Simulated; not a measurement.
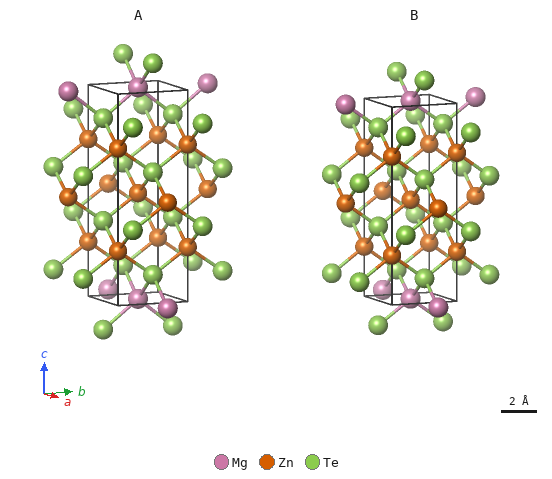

Two geometries of a crystal of MgZn3Te4 (a generated structure, set up in P-4m2) (coarse preliminary run), drawn at one scale. One is the start of a relaxation, the other its converged end. Style: ball-and-stick. Shown: the cell of the calculation, slightly off an axis.

Theory: DFT PBE, scalar-relativistic, plane waves, PAW. Settings: plane-wave cutoff 420 eV; k-point mesh 4 × 4 × 2; occupations gaussian; smearing width 0.1 eV; no spin polarisation; cell and atoms relaxed; force threshold 0.04 eV/Å; at most 70 steps.

Question: Which one is relaxed?

Answer: Structure A is the relaxed one. The largest moves relative to the cell, 0.14 Å, are those of Te atoms. Largest moves by element: Te 0.14 Å, Zn 0.09 Å. Mg stays in place. The volume changes by +23.1 %, with a = b 4.130 → 4.432 Å (+7.3 %), c 11.681 → 12.488 Å (+6.9 %). Some distances before and after: Mg–Te 2.529 → 2.792 Å, Te–Zn 2.529 → 2.684 Å. Bond angles that change, for instance: Te–Mg–Te 109.5° → 105.1°, Mg–Te–Mg 109.5° → 105.1°, Te–Mg–Te 109.5° → 111.7°. The space group stays P-4m2 (No. 115). After 3 accepted moves (4 points after the start) the energy has fallen by 1.779 eV per cell of the calculation. The largest force component goes from 0.97 to 0.0051 eV/Å. Pressure: 13.78 GPa at the start and 0.13 GPa at the end. At 1 point the geometry stayed and the basis and grid were re-selected for the new cell (energy shift of 14.7 meV per cell of the calculation at most each time). The run took 2.2 min on 1 thread of Intel(R) Xeon(R) Processor @ 2.50GHz (Skylake/Cascade Lake) (shared host), peak memory 0.54 GiB.
